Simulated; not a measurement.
# Simulated STM of Pd(100)-c(2x2)-Au surface alloy

What would an STM show on Pd(100)-c(2x2)-Au surface alloy at several biases?

Calculated with an electronic-structure code; plane-wave DFT, PBE, built-in PAW, in the first sound run; inputs show where later runs differ.

## (1) Set-up

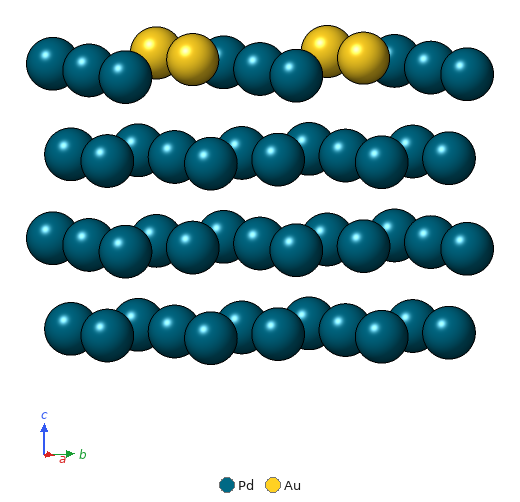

The cell as given, from the side, with the c axis up (palladium blue, gold yellow). 2×2×1 cells are drawn. Some periodic images of atoms are drawn too.

The cell holds 8 atoms: 7 Pd and 1 Au. Its edges and angles: a = 3.890 Å, b = 3.890 Å, c = 23.135 Å, α = 90.0°, β = 90.0°, γ = 90.0°. Vacuum lies along c.

Structure file:

```cif
data_structure
_symmetry_space_group_name_H-M 'P 1'
_symmetry_Int_Tables_number 1
_cell_length_a 3.8900
_cell_length_b 3.8900
_cell_length_c 23.1350
_cell_angle_alpha 90.000
_cell_angle_beta 90.000
_cell_angle_gamma 90.000
_cell_volume 350.08
loop_
_atom_site_label
_atom_site_type_symbol
_atom_site_fract_x
_atom_site_fract_y
_atom_site_fract_z
_atom_site_occupancy
Pd1 Pd 0.00000 0.50000 0.36741 1
Pd2 Pd 0.50000 0.00000 0.36741 1
Pd3 Pd 0.00000 0.00000 0.45148 1
Pd4 Pd 0.50000 0.50000 0.45148 1
Pd5 Pd 0.00000 0.50000 0.53555 1
Pd6 Pd 0.50000 0.00000 0.53555 1
Pd7 Pd 0.00000 0.00000 0.61962 1
Au8 Au 0.50000 0.50000 0.63259 1
```

## (2) Relaxing the slab

The structure is relaxed first, because levels and dipoles at a surface follow the positions of the outer atoms.

The input, input.yaml:

```yaml
crystal:
  lattice:
    - [3.89, 0.0, 0.0]
    - [0.0, 3.89, 0.0]
    - [0.0, 0.0, 23.135]
  atoms:
    - { symbol: Pd, position: [0.0, 0.5, 0.3674086881] }
    - { symbol: Pd, position: [0.5, 0.0, 0.3674086881] }
    - { symbol: Pd, position: [0.0, 0.0, 0.4514804409] }
    - { symbol: Pd, position: [0.5, 0.5, 0.4514804409] }
    - { symbol: Pd, position: [0.0, 0.5, 0.5355521936] }
    - { symbol: Pd, position: [0.5, 0.0, 0.5355521936] }
    - { symbol: Pd, position: [0.0, 0.0, 0.6196239464] }
    - { symbol: Au, position: [0.5, 0.5, 0.6325913119] }
kpoints:
  mp_grid: { grid: [7, 7, 1] }
hamiltonian:
  xc: pbe
scf:
  occupations: { method: fermi_dirac, width: 0.1 }
  convergence: { dr2_threshold: 1.0e-08 }
efield:
  axis: 3
  dipole_correction: true
  ramp_position: 0.97
  ramp_width: 0.06
relax:
  f_tol: 0.015
  max_steps: 90
  constraints: [{ sites: [0, 1, 2, 3] }]
output:
  write_potential: true
  write_density: true
  volumetric_format: npy
```

On the command line:

```bash
dft run input.yaml --threads 4 --pin off --max-ram 6144MiB --backend cpu --events-out ev --progress --plain --runs-dir out
```

Numbers of over 12 decimals in the logs are rounded to 6 here.

Output:

```text
Engine: dft, aarch64-unknown-linux-gnu
Pseudopotentials: kind: paw
Pseudopotential: Pd, paw, valence charge 18, recommended cutoff 420 eV (normal), Pd.paw
Pseudopotential: Au, paw, valence charge 19, recommended cutoff 420 eV (normal), Au.paw
Functional definition: PBE
  parameter kappa = 0.804
  parameter beta = 0.066725
  exchange = pbe_x(kappa = kappa, mu = beta*pi^2/3)
  correlation = pbe_c(beta = beta)
Crystal: 8 atoms, lattice volume = 350.081 Å³
Basis set: ecut = 420 eV, 6893 PW (Γ), exchange–correlation on 54×54×320 points (8 copies of the dense FFT grid, shifted against one another)
Bands: 87, of which v1, the nominal top of the filled ones, is band 73 counted from 1 (72 counted from 0)
Symmetry: 8 space group operations
Space group: P4mm (ITA 99), of the structure as read, at distance tolerance 7.0e-5 Å
k-points: 10 of 49
Non-local potential: Pd, projectors of the file, l = 0: 2, l = 1: 2, l = 2: 2, l = 3: 1
Non-local potential: Au, projectors of the file, l = 0: 3, l = 1: 2, l = 2: 2, l = 3: 1
PAW form: soft (Blöchl's): semilocal exchange-correlation on the pseudo side does not see the compensation charge
PAW one-centre angular grid: Pd, 590 points (default); XC on 64 Gauss nodes
PAW one-centre angular grid: Au, 590 points (default); XC on 64 Gauss nodes
Initial density: superposition of atomic densities (neutral atoms: chi_scale 0, normalization atom), corrected by the library's trained network
Initial wavefunctions: pseudopotential atomic-orbital guess
Functional: x = pbe(κ = 0.804, μ = 0.219515), c = pbe(β = 0.066725)
SCF iter   1: F=—  HF=-61957.108169 eV  |F-HF|=—  |Δ(HF+E_count)|=         —  Δρ=1.01e-2  dr2=3.36e0  ethr=1.77e-3  p=0.007 e·Å  D=3.83e-3 V/Å  ΔV_dip=-0.09 eV  dr2_dipole=8.08e-1  V_vac-E_F(+/−)=4.79/4.88 eV  ⟨swp⟩=7.3  Hψ=3787  notcnv=0  defer=19
efield: sawtooth ramp at fractional position 0.9700 (set: `efield.ramp_position`, or a place that a band, a saddle search or an elastic batch's reference lends), width 0.0600; the density the first Hamiltonian is built on has a dipole p = 0.007 e·Å; the dipole correction subtracts the counter field D = 3.83e-3 V/Å, which shifts the + side's vacuum level by -0.09 eV against the − side's; the planar-averaged density in the ramp window peaks in size at 1.6e-5 e/Å³
preconditioner: auto → LDOS  [metal: Δε(μ)=0.006 eV  Ē_g=6.780 eV  σ=0.100 eV  W_gap=0.01  n_scr=88 (ndim 8)  ℏωp=17.9 eV  f_vac=0.598  D(μ)=14.99/eV (n_scr^D=132)  β→1.0]
SCF iter   2: F=—  HF=-61957.021820 eV  |F-HF|=—  |Δ(HF+E_count)|=   8.63e-2  Δρ=5.66e-3  dr2=1.50e-1  ethr=1.77e-3  p=-0.025 e·Å  D=-1.31e-2 V/Å  ΔV_dip=0.30 eV  dr2_dipole=5.49e-4  V_vac-E_F(+/−)=5.42/5.12 eV  ⟨swp⟩=2.4  Hψ=1098  notcnv=0  defer=43
SCF iter   3: F=—  HF=-61957.012481 eV  |F-HF|=—  |Δ(HF+E_count)|=   9.34e-3  Δρ=2.06e-3  dr2=8.97e-2  ethr=1.03e-4  p=-0.022 e·Å  D=-1.13e-2 V/Å  ΔV_dip=0.26 eV  dr2_dipole=3.17e-4  V_vac-E_F(+/−)=5.29/5.03 eV  ⟨swp⟩=2.0  Hψ=1322  notcnv=0  defer=43
SCF iter   4: F=—  HF=-61957.007860 eV  |F-HF|=—  |Δ(HF+E_count)|=   4.62e-3  Δρ=1.55e-3  dr2=2.03e-2  ethr=6.19e-5  p=-0.024 e·Å  D=-1.22e-2 V/Å  ΔV_dip=0.28 eV  dr2_dipole=1.60e-3  V_vac-E_F(+/−)=5.36/5.08 eV  ⟨swp⟩=2.4  Hψ=1210  notcnv=0  defer=43
SCF iter   5: F=—  HF=-61957.007913 eV  |F-HF|=—  |Δ(HF+E_count)|=   5.22e-5  Δρ=7.77e-4  dr2=5.82e-3  ethr=1.40e-5  p=-0.022 e·Å  D=-1.12e-2 V/Å  ΔV_dip=0.26 eV  dr2_dipole=1.66e-4  V_vac-E_F(+/−)=5.36/5.10 eV  ⟨swp⟩=2.2  Hψ=1214  notcnv=0  defer=43
SCF iter   6: F=—  HF=-61957.007542 eV  |F-HF|=—  |Δ(HF+E_count)|=   3.71e-4  Δρ=2.51e-4  dr2=5.29e-4  ethr=4.02e-6  p=-0.021 e·Å  D=-1.09e-2 V/Å  ΔV_dip=0.25 eV  dr2_dipole=1.83e-6  V_vac-E_F(+/−)=5.35/5.10 eV  ⟨swp⟩=2.0  Hψ=1164  notcnv=0  defer=43
SCF iter   7: F=—  HF=-61957.007551 eV  |F-HF|=—  |Δ(HF+E_count)|=   9.35e-6  Δρ=1.28e-4  dr2=1.31e-4  ethr=3.65e-7  p=-0.021 e·Å  D=-1.10e-2 V/Å  ΔV_dip=0.25 eV  dr2_dipole=1.37e-6  V_vac-E_F(+/−)=5.36/5.11 eV  ⟨swp⟩=2.3  Hψ=1227  notcnv=0  defer=43
SCF iter   8: F=—  HF=-61957.007501 eV  |F-HF|=—  |Δ(HF+E_count)|=   4.99e-5  Δρ=7.01e-5  dr2=4.16e-5  ethr=9.04e-8  p=-0.021 e·Å  D=-1.10e-2 V/Å  ΔV_dip=0.26 eV  dr2_dipole=2.91e-7  V_vac-E_F(+/−)=5.36/5.10 eV  ⟨swp⟩=1.8  Hψ=1046  notcnv=0  defer=43
SCF iter   9: F=—  HF=-61957.007533 eV  |F-HF|=—  |Δ(HF+E_count)|=   3.18e-5  Δρ=2.99e-5  dr2=7.02e-6  ethr=2.87e-8  p=-0.021 e·Å  D=-1.11e-2 V/Å  ΔV_dip=0.26 eV  dr2_dipole=4.63e-7  V_vac-E_F(+/−)=5.36/5.10 eV  ⟨swp⟩=1.4  Hψ=832  notcnv=0  defer=43
SCF iter  10: F=—  HF=-61957.006918 eV  |F-HF|=—  |Δ(HF+E_count)|=   6.15e-4  Δρ=8.08e-6  dr2=5.62e-7  ethr=4.84e-9  p=-0.021 e·Å  D=-1.11e-2 V/Å  ΔV_dip=0.26 eV  dr2_dipole=6.60e-9  V_vac-E_F(+/−)=5.36/5.10 eV  ⟨swp⟩=2.1  Hψ=1186  notcnv=0  defer=43
SCF iter  11: F=—  HF=-61957.006919 eV  |F-HF|=—  |Δ(HF+E_count)|=   1.12e-6  Δρ=2.38e-6  dr2=3.26e-8  ethr=3.88e-10  p=-0.021 e·Å  D=-1.11e-2 V/Å  ΔV_dip=0.26 eV  dr2_dipole=1.17e-10  V_vac-E_F(+/−)=5.36/5.10 eV  ⟨swp⟩=2.0  Hψ=1214  notcnv=0  defer=43
SCF iter  12: F=-61957.006920 eV  HF=-61957.006920 eV  |F-HF|=5.29e-9  |Δ(HF+E_count)|=   1.75e-7  Δρ=8.94e-7  dr2=8.26e-9  ethr=6.90e-12  p=-0.021 e·Å  D=-1.11e-2 V/Å  ΔV_dip=0.26 eV  dr2_dipole=3.59e-10  V_vac-E_F(+/−)=5.36/5.10 eV  ⟨swp⟩=9.8  Hψ=5907  notcnv=0
SCF 1 converged in 12 iterations: F = -61957.006920 eV  dr2 = 8.26e-9
  greatest PAW one-centre occupation: 1.000 electrons in one spin orbital (limit 2), on the Au atom at site 7 (counted from 0), in its partial waves of l = 0
relax step   1: F+E_penalty+E_count = -61957.00691955 eV  Δ(F+E_penalty+E_count) = +0.000e0 eV  max|allowed force component| = 4.140e-1 eV/Å  Δτ_max = 0.0000 Å  (12 SCF iters, accepted)
Initial density: handed on by an earlier stage of this run
Initial wavefunctions: those handed on with the density
iter 1 solved again at ethr=1.92e-4 eV; its pass at ethr=3.10e-3 eV (dr2=2.79e-1 eV) is discarded
SCF iter   1: F=—  HF=-61957.102971 eV  |F-HF|=—  |Δ(HF+E_count)|=         —  Δρ=7.67e-3  dr2=2.55e-1  ethr=1.92e-4  p=-0.021 e·Å  D=-1.11e-2 V/Å  ΔV_dip=0.26 eV  dr2_dipole=1.61e-2  V_vac-E_F(+/−)=5.37/5.12 eV  ⟨swp⟩=2.0  Hψ=3364  notcnv=0  defer=31
[...]
SCF iter   8: F=—  HF=-61957.066012 eV  |F-HF|=—  |Δ(HF+E_count)|=   5.42e-7  Δρ=6.08e-6  dr2=2.04e-7  ethr=2.14e-9  p=-0.017 e·Å  D=-8.81e-3 V/Å  ΔV_dip=0.20 eV  dr2_dipole=6.79e-9  V_vac-E_F(+/−)=5.32/5.11 eV  ⟨swp⟩=1.8  Hψ=1085  notcnv=0  defer=44
SCF iter   9: F=—  HF=-61957.066012 eV  |F-HF|=—  |Δ(HF+E_count)|=   3.98e-8  Δρ=2.84e-6  dr2=5.65e-8  ethr=1.41e-10  p=-0.017 e·Å  D=-8.81e-3 V/Å  ΔV_dip=0.20 eV  dr2_dipole=2.74e-13  V_vac-E_F(+/−)=5.32/5.11 eV  ⟨swp⟩=2.2  Hψ=1175  notcnv=0  defer=44
SCF iter  10: F=—  HF=-61957.066012 eV  |F-HF|=—  |Δ(HF+E_count)|=   2.21e-8  Δρ=1.48e-6  dr2=1.93e-8  ethr=3.90e-11  p=-0.017 e·Å  D=-8.81e-3 V/Å  ΔV_dip=0.20 eV  dr2_dipole=4.35e-10  V_vac-E_F(+/−)=5.32/5.11 eV  ⟨swp⟩=2.3  Hψ=1176  notcnv=0  defer=44
SCF iter  11: F=-61957.066012 eV  HF=-61957.066012 eV  |F-HF|=9.85e-9  |Δ(HF+E_count)|=   1.90e-8  Δρ=7.46e-7  dr2=4.80e-9  ethr=6.90e-12  p=-0.017 e·Å  D=-8.81e-3 V/Å  ΔV_dip=0.20 eV  dr2_dipole=2.77e-10  V_vac-E_F(+/−)=5.32/5.11 eV  ⟨swp⟩=8.8  Hψ=5387  notcnv=0
SCF 3 converged in 11 iterations: F = -61957.066012 eV  dr2 = 4.80e-9
relax step   3: F+E_penalty+E_count = -61957.06601219 eV  Δ(F+E_penalty+E_count) = -1.791e-2 eV  max|allowed force component| = 2.508e-2 eV/Å  Δτ_max = 0.0553 Å  (11 SCF iters, accepted)
SCF iter   1: F=—  HF=-61957.066742 eV  |F-HF|=—  |Δ(HF+E_count)|=         —  Δρ=2.03e-4  dr2=1.63e-4  ethr=2.00e-6  p=-0.017 e·Å  D=-8.81e-3 V/Å  ΔV_dip=0.20 eV  dr2_dipole=4.80e-6  V_vac-E_F(+/−)=5.32/5.11 eV  ⟨swp⟩=2.8  Hψ=1598  notcnv=0  defer=44
efield: sawtooth ramp at fractional position 0.9700 (set: `efield.ramp_position`, or a place that a band, a saddle search or an elastic batch's reference lends), width 0.0600; the density the first Hamiltonian is built on has a dipole p = -0.017 e·Å; the dipole correction subtracts the counter field D = -8.81e-3 V/Å, which shifts the + side's vacuum level by +0.20 eV against the − side's; the planar-averaged density in the ramp window peaks in size at 3.4e-6 e/Å³
preconditioner: auto → LDOS  [metal: Δε(μ)=0.022 eV  Ē_g=6.925 eV  σ=0.100 eV  W_gap=0.06  n_scr=88 (ndim 8)  ℏωp=17.9 eV  f_vac=0.597  D(μ)=15.42/eV (n_scr^D=140)  β→1.0]
SCF iter   2: F=—  HF=-61957.066724 eV  |F-HF|=—  |Δ(HF+E_count)|=   1.75e-5  Δρ=1.31e-4  dr2=9.61e-5  ethr=1.12e-7  p=-0.017 e·Å  D=-8.88e-3 V/Å  ΔV_dip=0.21 eV  dr2_dipole=8.75e-7  V_vac-E_F(+/−)=5.32/5.11 eV  ⟨swp⟩=3.0  Hψ=1808  notcnv=0  defer=44
SCF iter   3: F=—  HF=-61957.066733 eV  |F-HF|=—  |Δ(HF+E_count)|=   9.00e-6  Δρ=3.92e-5  dr2=1.35e-5  ethr=6.63e-8  p=-0.017 e·Å  D=-8.90e-3 V/Å  ΔV_dip=0.21 eV  dr2_dipole=3.50e-9  V_vac-E_F(+/−)=5.32/5.11 eV  ⟨swp⟩=2.0  Hψ=1462  notcnv=0  defer=44
SCF iter   4: F=—  HF=-61957.066723 eV  |F-HF|=—  |Δ(HF+E_count)|=   1.00e-5  Δρ=1.62e-5  dr2=1.88e-6  ethr=9.33e-9  p=-0.017 e·Å  D=-8.90e-3 V/Å  ΔV_dip=0.21 eV  dr2_dipole=1.43e-9  V_vac-E_F(+/−)=5.32/5.11 eV  ⟨swp⟩=2.6  Hψ=1327  notcnv=0  defer=44
SCF iter   5: F=—  HF=-61957.066120 eV  |F-HF|=—  |Δ(HF+E_count)|=   6.03e-4  Δρ=7.25e-6  dr2=5.39e-7  ethr=1.30e-9  p=-0.017 e·Å  D=-8.91e-3 V/Å  ΔV_dip=0.21 eV  dr2_dipole=1.65e-8  V_vac-E_F(+/−)=5.32/5.11 eV  ⟨swp⟩=2.0  Hψ=1176  notcnv=0  defer=44
SCF iter   6: F=—  HF=-61957.066121 eV  |F-HF|=—  |Δ(HF+E_count)|=   2.59e-7  Δρ=2.51e-6  dr2=5.79e-8  ethr=3.72e-10  p=-0.017 e·Å  D=-8.91e-3 V/Å  ΔV_dip=0.21 eV  dr2_dipole=4.60e-9  V_vac-E_F(+/−)=5.32/5.11 eV  ⟨swp⟩=1.7  Hψ=875  notcnv=0  defer=44
SCF iter   7: F=—  HF=-61957.066121 eV  |F-HF|=—  |Δ(HF+E_count)|=   2.64e-8  Δρ=1.15e-6  dr2=1.17e-8  ethr=3.99e-11  p=-0.017 e·Å  D=-8.91e-3 V/Å  ΔV_dip=0.21 eV  dr2_dipole=1.71e-9  V_vac-E_F(+/−)=5.32/5.11 eV  ⟨swp⟩=2.0  Hψ=1165  notcnv=0  defer=44
SCF iter   8: F=-61957.066121 eV  HF=-61957.066121 eV  |F-HF|=7.60e-9  |Δ(HF+E_count)|=   1.12e-8  Δρ=7.22e-7  dr2=3.74e-9  ethr=6.90e-12  p=-0.017 e·Å  D=-8.91e-3 V/Å  ΔV_dip=0.21 eV  dr2_dipole=1.24e-10  V_vac-E_F(+/−)=5.32/5.11 eV  ⟨swp⟩=8.8  Hψ=5305  notcnv=0
SCF 4 converged in 8 iterations: F = -61957.066121 eV  dr2 = 3.74e-9
relax step   4: F+E_penalty+E_count = -61957.06612068 eV  Δ(F+E_penalty+E_count) = -1.085e-4 eV  max|allowed force component| = 8.180e-4 eV/Å  Δτ_max = 0.0038 Å  (8 SCF iters, accepted)
NSCF: frozen V_eff on 10 k-points
the band table was solved once a step of the walk had ended and its energy, with any forces and stress, was formed, with the checks that follow a solve (4659 applications of the Hamiltonian). They found nothing against the state; the energy, forces and stress were not computed again (output.eigenvalues in the input reference)
WARN: The output density's exchange-correlation potential varies sharply where the density is thin. Do not read a vacuum level from v_tot or v_xc, or from such a field of the output density. On a cell that repeats whose density bears no net charge and no dipole along the vacuum's axis use v_es (v_loc + v_h of the components); under efield.dipole_correction with no amplitude use v_es + v_field, which holds any externa [...]
SCF converged after 8 iterations
Free energy (F): -61957.066121 eV
Harris-Foulkes:  -61957.066121 eV  (|F-HF|=7.60e-9)
Internal energy: -61956.581388 eV  (E = F + TS)
E sigma→0 (E₀):  -61956.823754 eV
Entropy (-TS):   -0.484733 eV (-60.592 meV/atom)
Fermi energy:    3.385849 eV
Dipole field:    D = -0.008897 V/Å  (p = -0.017213 e·Å, saw-weighted, corrected)
Work function:   Φ+ = 5.3205 eV   Φ− = 5.1146 eV
Levels:          The Fermi level and band energies are counted from a zero that moves with the ramp; work functions are not
--- Per-component energies (eV) ---
  E_band       = -3501.747480
  E_kinetic    = 4198.228727
  E_local      = -224811.484592  (includes V_loc(G=0)·N_el)
  E_nonlocal   = 1597.899484
  E_hartree    = 109967.336580
  E_xc         = -1403.707134
  E_vxc        = -1749.413773  (∫ρ·V_xc dr)
  E_paw        = -35960.845767  (= ΣΔE_a)
  E_vpaw       = -2671.575980  (= ΣTr[D̂ρ^β])
  E_aug_tail   = 0.003016  (compensation charges beyond the density's cutoff)
  E_efield     = 0.000077  (sawtooth field / dipole correction)
  E_vefield    = -0.083571  (∫n·V_field dr)
  E_ewald      = 84455.988222
  E_smearing   = -0.484733  (= −TS)
  E_closure    = 0.000000  (closes the sum)
  Σ components = -61957.066121   (vs F -61957.066121, Δ=0.00e0)
--- Forces (eV/Å), atoms counted from 1 ---
  atom   1  Pd    -0.00000000     0.00000000    -0.16331958
  atom   2  Pd    -0.00000000     0.00000000    -0.16331958
  atom   3  Pd    -0.00000000     0.00000000     0.15744512
  atom   4  Pd     0.00000000     0.00000000     0.16785048
  atom   5  Pd     0.00000000     0.00000000     0.00081798
  atom   6  Pd    -0.00000000     0.00000000     0.00081798
  atom   7  Pd    -0.00000000     0.00000000    -0.00044265
  atom   8  Au    -0.00000000     0.00000000     0.00013852
  max |Σ_I F_I| component: 1.17e-5 eV/Å
--- Band table (eV; the first three rows and the last of 10) ---
  k-point 0: bands = [... 69 lower, 3.4412, 3.4412, 3.7384, 3.7852, 3.8243, 4.0181, 4.2882, 5.7993, ... 10 higher]
  k-point 1: bands = [... 69 lower, 3.2676, 3.3323, 3.4076, 3.5055, 3.5573, 3.7317, 4.8515, 6.4719, ... 10 higher]
  k-point 2: bands = [... 69 lower, 2.9419, 2.9798, 3.0234, 3.3381, 3.4289, 3.9263, 4.5732, 5.9600, ... 10 higher]
  k-point 9: bands = [... 69 lower, 3.0901, 3.1635, 3.2496, 3.8562, 4.3427, 5.3460, 5.3605, 5.4719, ... 10 higher]
--- Relaxed structure (4 steps of the walk, 4 accepted, 0 SCFs on fresh bases) ---
  F+E_penalty+E_count = -61957.06612068 eV   max|allowed force component| = 8.180e-4 eV/Å
  atoms:
    - { symbol: Pd, position: [0.0, 0.5, 0.3674086881] }
    - { symbol: Pd, position: [0.5, 0.0, 0.3674086881] }
    - { symbol: Pd, position: [0.0, 0.0, 0.451480] }
    - { symbol: Pd, position: [0.5, 0.5, 0.451480] }
    - { symbol: Pd, position: [0, 0.5, 0.538482] }
    - { symbol: Pd, position: [0.5, 0.0, 0.538482] }
    - { symbol: Pd, position: [0, 0.0, 0.625467] }
    - { symbol: Au, position: [0.5, 0.5, 0.629971] }
```

The job ended after 27 s (4 threads of Arm Neoverse V2, shared host; peak memory 0.97 GiB; 1.7 min of CPU time).

Step by step:

```
step  energy less that of the first step (eV)  largest force component (eV/Å)
   1                                   0.0000                          0.4140
   2                                  -0.0412                          0.3604
   3                                  -0.0591                          0.0251
   4                                  -0.0592                          0.0008
```

The run keeps the 8 symmetry operations that it works with, so distortions that break them were not tested.

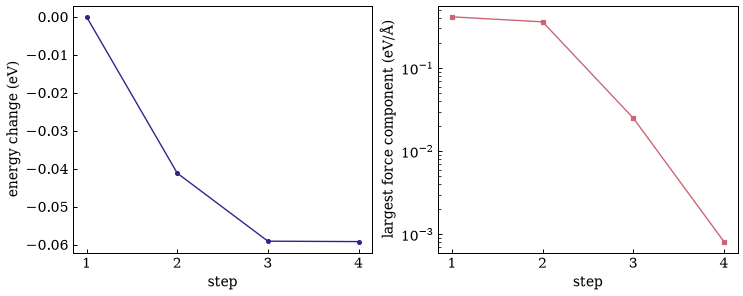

Energy and largest force along the relaxation.

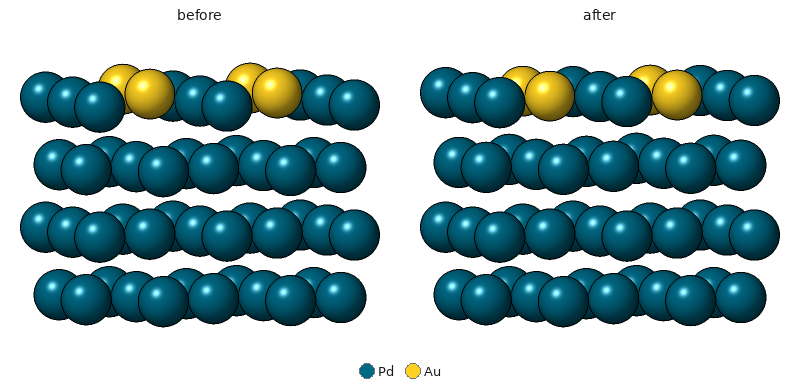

Before and after, at one scale.

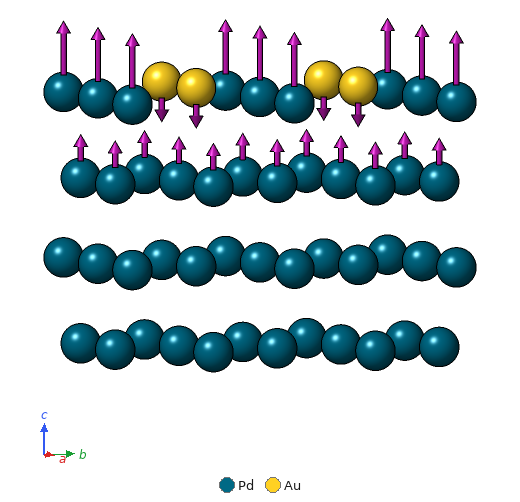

Displacements in the relaxation, exaggerated; the longest in the cell stands for 0.14 Å. 2×2×1 cells are drawn. Some periodic images of atoms are drawn too.

The atoms that moved most (Å):

```
atom     dx     dy      dz  length
 Pd7  0.000  0.000   0.135   0.135
 Pd5  0.000  0.000   0.068   0.068
 Pd6  0.000  0.000   0.068   0.068
 Au8  0.000  0.000  -0.061   0.061
```

Numbers from this step:

| Property | Result |
| --- | --- |
| energy at zero smearing | -61956.8238 eV |
| work function, upper face | 5.320 eV |
| work function, lower face | 5.115 eV |
| dipole along the normal | -0.01721 e·Å |
| step between the vacuum levels | 0.2058 eV |

The relaxation took 4 steps and lowered the energy by 0.059 eV; the largest force on the free atoms ends at 8.2e-4 eV/Å.

The work function of the upper face is 5.32 eV.

(Continued in part 2 of 3.)

[Logs are printed without paths, hosts, clocks, repeated set-up lines and the standing remarks that a program may print on its own settings, such as how far it seeks lower states.]

[Hosts, paths, dates, database ids (printed as entryN), source tags and the programs' standing remarks are cut or masked in the printed files.]
